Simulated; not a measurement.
# Emission and its phonon sideband

A model of a colour centre with displaced harmonic modes; the modes are chosen for illustration and stand for no material. The left panel shows one vibration and how strongly an electronic transition excites it, the right one the spectrum that follows, at 150 K, 200 K and 300 K. The transition without any vibration lies at 2.603 eV (dashed).

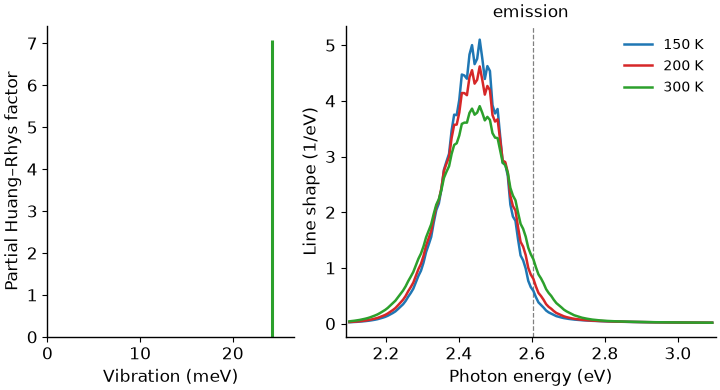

The Huang–Rhys factor is 7.07, the mean number of quanta that the transition leaves behind at low temperature, and the relaxation energy 0.17 eV. At absolute zero the zero-phonon line has a share exp(−7.07) = 0.00085 of the line shape, before the factor of the photon energy that emission and absorption add, so the spectrum is all sideband. From 150 K to 300 K the emission's width at half height goes from 175 to 231 meV.

Values given without a source come from calculations.

Measured cost: 0.58 s on 1 thread of Arm Neoverse N1, shared host (sum-sidebands (post-processing)).
